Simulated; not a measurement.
Run report: LuSb, single-point calculation

System: LuSb (Fm-3m, 2 atoms in the cell).
Method: DFT, r2SCAN, plane waves, PAW, no spin polarisation.

The structure was built on a prototype by a generator. The geometry comes from this level: r2SCAN. Figures and captions count atoms from 1; the log counts them from 0 in places.

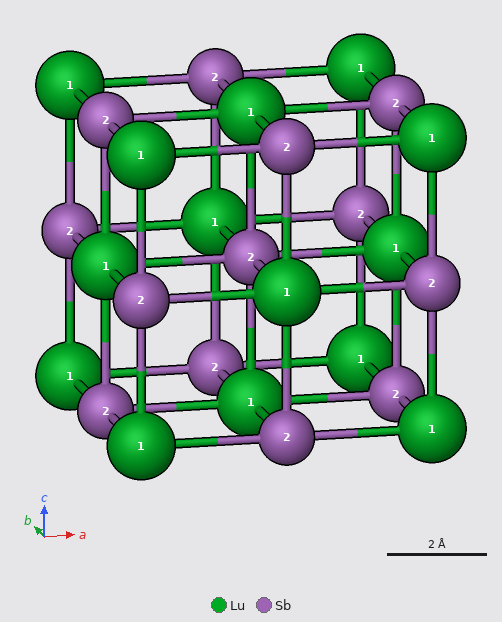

Figure 1. The structure as given in the input (ball-and-stick view of the cell 4 times as large as that of the calculation, set on its symmetry axes, seen slightly off an axis; atoms are numbered from 1 in the order of the input). An atom can appear more than once, as a periodic image.

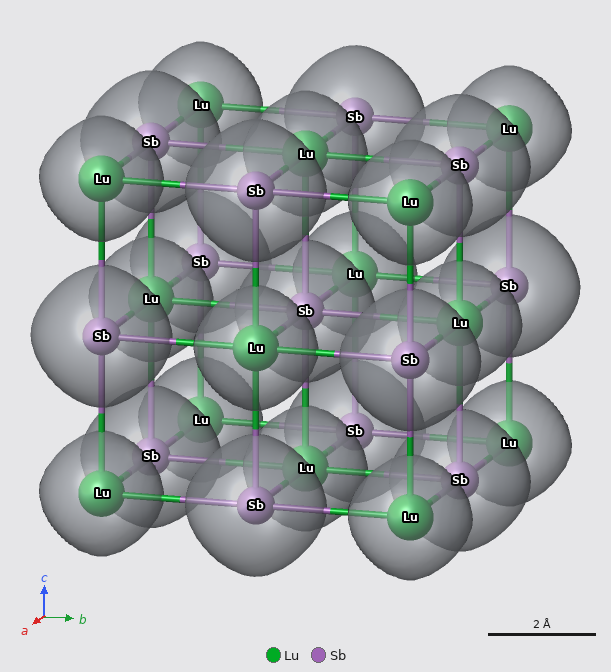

Figure 2. Isosurface of the valence electron density at 0.3 e/Å³ (grey), seen slightly off an axis. Sticks mark near contacts. The outline is the cell set on symmetry axes. At this value the density breaks into separate islands; it holds about 85 % of the electrons treated as valence (semicore included). It is pinched off along the Lu–Sb (3.04 Å) contacts. On the grid the lowest density along these lines, outside the cores, is 0.23 e/Å³ (Lu–Sb, 3.04 Å). Core electrons are frozen (PAW), so the fields are smoothed inside the atomic spheres.

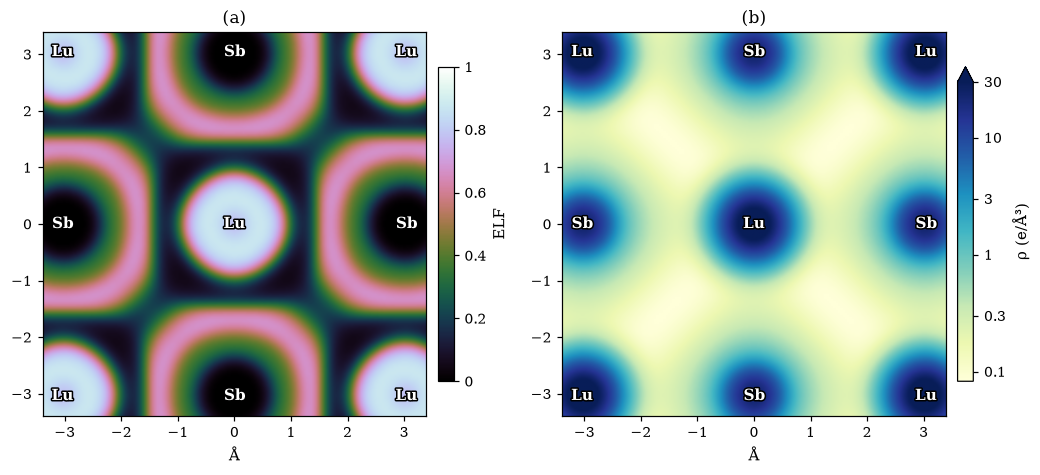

Figure 3. (a) ELF; (b) valence pseudo-density on the (100) plane of the conventional cell. The section cuts through Lu and Sb sites. Lu–Sb (3.04 Å): the density is about 0.25 e/Å³ at the midpoint; the ELF is about 0.50 at the midpoint. Away from the nuclei the density in this plane falls to 0.08 e/Å³ at its lowest. The strong features right at Lu lie inside the PAW spheres (semicore, d or f shells) and say nothing about bonding.

These pictures come from the run below.

**The input**
```yaml
crystal:
  lattice:
    - [0.0, 3.0394228678, 3.0394228678]
    - [3.0394228678, 0.0, 3.0394228678]
    - [3.0394228678, 3.0394228678, 0.0]
  atoms:
    - { symbol: Lu, position: [0.0, 0.0, 0.0] }
    - { symbol: Sb, position: [0.5, 0.5, 0.5] }
kpoints:
  mp_grid: { grid: [6, 6, 6] }
hamiltonian:
  xc: r2scan
scf:
  occupations: { method: fermi_dirac, width: 0.02 }
  n_extra_bands: 4
output:
  forces: true
  stress: true
  eigenvalues: true
  write_density: true
  write_potential: true
  elf: true
  volumetric_format: npy
```

Launch command:
```bash
dft run input.yaml --threads 4 --pin off --max-ram 3686MiB --backend cpu --events-out ev --progress --plain --runs-dir out
```

**Output**
```
scf.n_extra_bands = 4 over 20 filled bands (N_el = 40.0): the run solves 24 bands
Engine: dft, aarch64-unknown-linux-gnu
Pseudopotentials: kind: paw
Pseudopotential: Lu, paw, valence charge 25, recommended cutoff 500 eV (meta_gga), Lu.paw
Pseudopotential: Sb, paw, valence charge 15, recommended cutoff 500 eV (meta_gga), Sb.paw
Functional definition: r2SCAN
  parameter k0 = 0.174
  parameter k1 = 0.065
  parameter a1 = 4.9479
  exchange = r2scan_x(k0 = k0, k1 = k1, a1 = a1)
  correlation = r2scan_c
Crystal: 2 atoms, lattice volume = 56.157 Å³
Basis set: ecut = 500 eV, 1411 PW (Γ), exchange–correlation on 128×128×128 points (64 copies of the dense FFT grid, shifted against one another)
Bands: 24, of which v1, the nominal top of the filled ones, is band 20 counted from 1 (19 counted from 0)
Symmetry: 48 space group operations
Space group: Fm-3m (ITA 225), of the structure as read, at distance tolerance 3.8e-5 Å
k-points: 16 of 216
Non-local potential: Lu, projectors of the file, l = 0: 3, l = 1: 2, l = 2: 2, l = 3: 3
Non-local potential: Sb, projectors of the file, l = 0: 2, l = 1: 2, l = 2: 2, l = 3: 2
PAW form: soft (Blöchl's): semilocal exchange-correlation on the pseudo side does not see the compensation charge
PAW frozen core: Lu, regenerated for the run's functional (the file was generated under x = pbe(κ = 0.804, μ = 0.2195149727645171), c = pbe(β = 0.06672455060314922))
PAW frozen core: Sb, regenerated for the run's functional (the file was generated under x = pbe(κ = 0.804, μ = 0.2195149727645171), c = pbe(β = 0.06672455060314922))
PAW one-centre angular grid: Lu, 974 points (default); XC on 160 Gauss nodes
PAW one-centre angular grid: Sb, 590 points (default); XC on 160 Gauss nodes
Initial density: superposition of atomic densities (neutral atoms: chi_scale 0, normalization atom), corrected by the library's trained network
Initial wavefunctions: pseudopotential atomic-orbital guess
Functional: x = r2scan, c = r2scan; τ floored in thin density (d = 2e-4 eV/Å³)
SCF iter   1: F=—  HF=-21245.262968 eV  |F-HF|=—  |Δ(HF+E_count)|=         —  Δρ=7.32e-3  dr2=2.16e-2  dr2_τ=1.33e-2  ethr=1.77e-3  ⟨swp⟩=5.7  Hψ=1664  notcnv=0
preconditioner: auto → none  [insulator: Δε(μ)=0.330 eV  Ē_g=18.303 eV  σ=0.020 eV  W_gap=1.00  n_scr=14 (ndim 8)  ℏωp=30.5 eV  f_vac=0.000  D(μ)=0.00/eV (n_scr^D=0)  ε∞_Penn≈3.8]
SCF iter   2: F=—  HF=-21245.273842 eV  |F-HF|=—  |Δ(HF+E_count)|=   1.09e-2  Δρ=5.42e-3  dr2=1.08e-2  dr2_τ=2.50e-3  ethr=5.41e-5  ⟨swp⟩=3.3  Hψ=964  notcnv=0  defer=1
SCF iter   3: F=—  HF=-21245.266378 eV  |F-HF|=—  |Δ(HF+E_count)|=   7.46e-3  Δρ=2.33e-3  dr2=1.22e-3  dr2_τ=1.83e-4  ethr=2.70e-5  ⟨swp⟩=3.0  Hψ=879  notcnv=0  defer=1
SCF iter   4: F=—  HF=-21245.266814 eV  |F-HF|=—  |Δ(HF+E_count)|=   4.36e-4  Δρ=9.06e-4  dr2=1.71e-4  dr2_τ=1.33e-5  ethr=3.06e-6  ⟨swp⟩=2.0  Hψ=825  notcnv=0  defer=1
SCF iter   5: F=—  HF=-21245.266898 eV  |F-HF|=—  |Δ(HF+E_count)|=   8.34e-5  Δρ=9.37e-5  dr2=2.10e-6  dr2_τ=1.45e-7  ethr=4.28e-7  ⟨swp⟩=2.0  Hψ=550  notcnv=0  defer=1
SCF iter   6: F=—  HF=-21245.266902 eV  |F-HF|=—  |Δ(HF+E_count)|=   4.31e-6  Δρ=1.58e-5  dr2=6.91e-8  dr2_τ=1.53e-8  ethr=2.50e-10  ⟨swp⟩=8.2  Hψ=3192  notcnv=0
SCF iter   7: F=-21245.266902 eV  HF=-21245.266902 eV  |F-HF|=2.54e-9  |Δ(HF+E_count)|=   3.59e-8  Δρ=2.39e-6  dr2=8.75e-10  dr2_τ=2.62e-10  ethr=1.73e-10  ⟨swp⟩=9.7  Hψ=2808  notcnv=0
SCF 1 converged in 7 iterations: F = -21245.266902 eV  dr2 = 8.75e-10
  greatest PAW one-centre occupation: 0.996 electrons in one spin orbital (limit 2), on the Lu atom at site 0 (counted from 0), in its partial waves of l = 0
SCF converged after 7 iterations
Free energy (F): -21245.266902 eV
Harris-Foulkes:  -21245.266902 eV  (|F-HF|=2.54e-9)
Internal energy: -21245.266897 eV  (E = F + TS)
E sigma→0 (E₀):  -21245.266900 eV
Entropy (-TS):   -0.000005 eV (-0.002 meV/atom)
Fermi energy:    12.200259 eV
--- Per-component energies (eV) ---
  E_band       = -191.787115
  E_kinetic    = 626.339480
  E_local      = -8554.231137  (includes V_loc(G=0)·N_el)
  E_nonlocal   = 934.102893
  E_hartree    = 3660.734137
  E_xc         = -342.709678
  E_vxc        = -395.703764  (∫ρ·V_xc dr)
  E_paw        = -11986.883044  (= ΣΔE_a)
  E_vpaw       = -146.422337  (= ΣTr[D̂ρ^β])
  E_aug_tail   = 0.000013  (compensation charges beyond the density's cutoff)
  E_vtau       = 22.657905  (kinetic-family band-sum trace: ∫τ·v_τ [+ j·A + Jᵃ·Aᵃ] dr)
  E_ewald      = -5583.803121
  E_core_change = 1.183560  (= ΣΔE_core)
  E_smearing   = -0.000005  (= −TS)
  E_closure    = 0.000000  (closes the sum)
  Σ components = -21245.266902   (vs F -21245.266902, Δ=0.00e0)
--- Forces (eV/Å), atoms counted from 1 ---
  atom   1  Lu    -0.00000000     0.00000000     0.00000000
  atom   2  Sb     0.00000000    -0.00000000     0.00000000
  max |Σ_I F_I| component: 5.22e-29 eV/Å
--- Stress (GPa, compression-positive) ---
       -0.010071      -0.000000      -0.000000
        0.000000      -0.010071       0.000000
        0.000000      -0.000000      -0.010071
  P = ⅓ Tr σ = -0.0101 GPa (-0.101 kbar)
--- Band table (eV; the first three rows and the last of 16) ---
  k-point 0: bands = ["-46.0322", "-16.4679", "-16.4679", "-16.4274", "-16.4274", "-16.4274", "-16.0367", "-16.0367", "-16.0367", "1.4745", "6.8108", "6.8108", "6.8108", "6.8325", "6.8580", "6.8580", "6.8580", "13.0633", "13.0633", "13.0633", "13.7526", "13.7526", "13.7526", "14.3773"]
  k-point 1: bands = ["-46.0319", "-16.5018", "-16.5018", "-16.4310", "-16.4267", "-16.4267", "-16.0479", "-16.0014", "-16.0014", "1.8028", "6.8090", "6.8196", "6.8196", "6.8354", "6.8536", "6.8536", "6.8583", "10.8906", "11.8005", "11.8005", "14.1903", "14.1903", "14.3354", "16.0261"]
  k-point 2: bands = ["-46.0313", "-16.5588", "-16.5588", "-16.4392", "-16.4243", "-16.4243", "-16.0689", "-15.9423", "-15.9423", "2.6427", "6.8143", "6.8386", "6.8386", "6.8415", "6.8462", "6.8462", "6.8588", "8.4852", "10.7174", "10.7174", "14.8111", "15.1207", "15.1207", "17.9609"]
  k-point 15: bands = ["-46.0307", "-16.5310", "-16.4668", "-16.4306", "-16.4253", "-16.4191", "-16.0763", "-16.0617", "-15.9886", "3.2217", "6.8270", "6.8294", "6.8397", "6.8452", "6.8466", "6.8493", "6.8580", "9.0445", "9.8561", "9.9432", "13.9735", "14.8925", "16.0542", "16.7060"]
```

**File v_z.tsv**
```
# z_ang	v_es[eV]	v_tot[eV]
# format = dft-planar-average/11
# xc	r2scan
# density_cutoff_ev	2000
# datasets	Lu=:simpson_from_first_knot:soft:shift=0	Sb=:simpson_from_first_knot:soft:shift=0
# lattice	0.000000000	3.039422868	3.039422868
# lattice	3.039422868	0.000000000	3.039422868
# lattice	3.039422868	3.039422868	0.000000000
# sites	2
# site	71	0.000000000	0.000000000	0.000000000
# site	51	3.039422868	3.039422868	3.039422868
0.000000	1.985488e0	-9.162908e0
0.134325	2.216948e0	-8.891943e0
0.268650	2.879029e0	-8.123989e0
0.402974	3.881207e0	-6.999322e0
0.537299	5.090885e0	-5.601384e0
0.671624	6.351136e0	-4.050665e0
0.805949	7.480259e0	-2.688543e0
0.940273	8.310260e0	-1.703411e0
1.074598	8.754588e0	-1.134954e0
1.208923	8.837679e0	-1.087169e0
1.343248	8.689202e0	-1.431322e0
1.477573	8.470763e0	-1.906385e0
1.611897	8.271468e0	-2.406665e0
1.746222	8.116323e0	-2.856123e0
1.880547	8.010466e0	-3.189435e0
2.014872	7.950131e0	-3.384291e0
2.149197	7.930830e0	-3.443909e0
2.283521	7.950131e0	-3.384291e0
2.417846	8.010466e0	-3.189435e0
2.552171	8.116323e0	-2.856123e0
2.686496	8.271468e0	-2.406665e0
2.820820	8.470763e0	-1.906385e0
2.955145	8.689202e0	-1.431322e0
3.089470	8.837679e0	-1.087169e0
3.223795	8.754588e0	-1.134954e0
3.358120	8.310260e0	-1.703411e0
3.492444	7.480259e0	-2.688543e0
3.626769	6.351136e0	-4.050665e0
3.761094	5.090885e0	-5.601384e0
3.895419	3.881207e0	-6.999322e0
4.029743	2.879029e0	-8.123989e0
4.164068	2.216948e0	-8.891943e0
```

**Results in brief**

```csv
quantity,value
outcome,converged
space group (tolerance 0.01 Å),Fm-3m (225)
electrons treated,40
free energy,−21245.2669 eV
Fermi energy,12.200 eV
band gap,none (metallic)
pressure,−0.01 GPa
largest force (length of the vector),under 0.001 eV/Å
hardware,"4 threads of Arm Neoverse N1, 112 GiB of memory available, shared host"
wall time,3 s (CPU time 10 s)
peak memory,0.49 GiB
```
